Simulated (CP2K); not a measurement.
Consider pyrazole at its PBE geometry (Å).

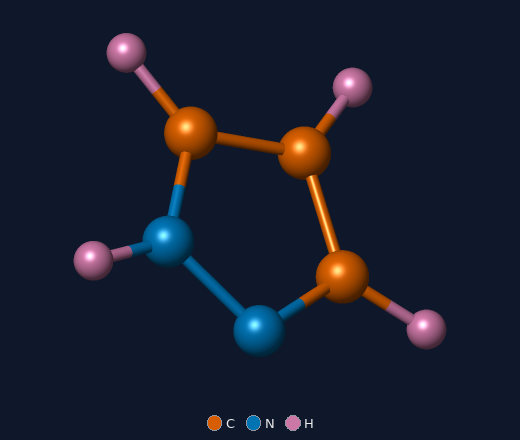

The molecule (carbon orange, nitrogen blue, hydrogen pink).

```xyz
9

C     0.1569    1.0024    0.1168
C     1.2270    0.0949   -0.0625
N     0.7963   -1.1686   -0.1966
N    -0.5493   -1.0658   -0.1031
C    -0.9829    0.2136    0.0863
H     0.2054    2.0763    0.2508
H     2.2926    0.2983   -0.0997
H    -1.1105   -1.9061   -0.1755
H    -2.0354    0.4551    0.1836
```

Method: CP2K XAS_TDP, all-electron GAPW, PBEh(45%), aug-cc-pVDZ, TDA, GW2X-corrected core level, no relativity.

Question: Predict the bright core excitations at the N K edge.

Leading lines: N3 401.00 eV and N4 403.06 eV. The leading line of an atom is its first one with 35 % of the strongest within 2.5 eV of its lowest line over the strength cut. Core ionisation energies at this level: N3 405.96 and N4 407.38 eV.

The first six lines of each atom with a strength over 0.0015:

```csv
atom,energy (eV),states,"strength, one atom",above the computed threshold
N3 (bonded to C and N),401.00,1,0.0505,
,404.24,1,0.0041,
,405.04,1,0.0039,
,405.23,1,0.0037,
,405.56,1,0.0115,
,406.19,1,0.0100,yes
"N4 (bonded to C, N and H)",403.06,1,0.0354,
,404.63,1,0.0154,
,407.16,1,0.0048,
,407.21,1,0.0030,
,407.49,1,0.0042,yes
,407.90,1,0.0180,yes
```

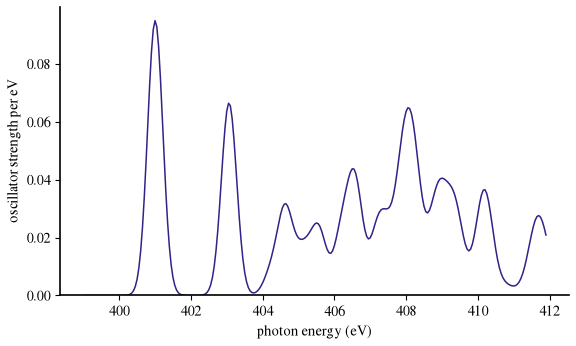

All atoms added, broadened by 0.5 eV.

Lines are vertical, at one geometry, with no vibrational structure. GW2X ionisation energies and lines can be off by 1 to 2 eV either way, and a good line position may hide errors that cancel. These values hold no scalar relativity, about 0.2 eV for N 1s. Rydberg lines, and the discretised continuum above threshold, depend on the basis and the box.

Cost of the run (CP2K, core-level spectrum, PBEh(45%), all-electron, C3H4N2, 9 atoms, basis aug-cc-pVDZ): 12 s of wall time on 4 threads of Arm Neoverse V2, shared host.

[Banner, clock and machine lines of the logs are left out without a mark of their own.]

[Logs are printed without paths, hosts, clocks, repeated set-up lines and the standing remarks that a program may print on its own settings, such as how far it seeks lower states.]

[Hosts, paths, dates, database ids (printed as entryN), source tags and the programs' standing remarks are cut or masked in the printed files.]
